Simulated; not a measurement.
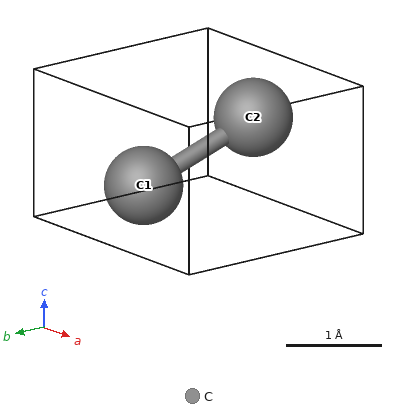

Fig. 1: The starting structure (ball-and-stick view of the cell of the calculation, seen at an oblique angle; atoms are numbered from 1 in the order of the input). An atom can appear more than once, as a periodic image.

**Run report: C, geometry relaxation**

The run: geometry relaxation of C (P6₃/mmc, 2 atoms in the cell). Method and program: DFT, LDA, plane waves, PAW.

### Input file
```yaml
crystal:
  lattice:
    - [2.0107741986, 0.0, 0.0]
    - [-1.0053870993, 1.7413815372, 0.0]
    - [0.0, 0.0, 1.8220902748]
  atoms:
    - { symbol: C, position: [0.3333333333, 0.6666666667, 0.25] }
    - { symbol: C, position: [0.6666666667, 0.3333333333, 0.75] }
kpoints:
  mp_grid: { grid: [23, 23, 12] }
scf:
  occupations: { method: fermi_dirac, width: 0.05 }
  max_iter: 80
hamiltonian:
  xc: lda
  pseudopotentials: { kind: paw }
output:
  forces: true
  stress: true
relax:
  f_tol: 0.005
  max_steps: 30
  cell: { stress_tol: 0.43, fix: [volume] }
magnetization:
  spin_polarized: [1, 2]
```

Launch command:
```bash
dft run input.yaml --threads 1 --pin off --max-ram 2048MiB --backend cpu --events-out ev --progress --plain --runs-dir out
```

### The program's output
```
Error: YAML parse error: error: line 25 column 19: expected string scalar
  --> <input>:25:19
   |
23 |   cell: { stress_tol: 0.43, fix: [volume] }
24 | magnetization:
25 |   spin_polarized: [1, 2]
   |                   ^ expected string scalar
```

### Outcome

```tsv
quantity	value
outcome	refused by the program
space group (tolerance 0.01 Å)	P6₃/mmc (194)
hardware	1 thread of Arm Neoverse V1, 112 GiB of memory available, shared host
```

### Diagnosis

This input holds a deliberate fault: a value of the wrong type (`magnetization.spin_polarized`). The program refused the input: “YAML parse error: error: line 25 column 19: expected string scalar --> <input>:25:19 | 23 | cell: { stress_tol: 0.43, fix: [volume] } 24 | magnetization: 25 | spin_polarized: [1, 2] | ^ expected string scalar”

The run behind this (2 atoms in its input) lasted 0.03 s of wall time on one thread of Arm Neoverse V1. The machine was shared, and the program was a development build.
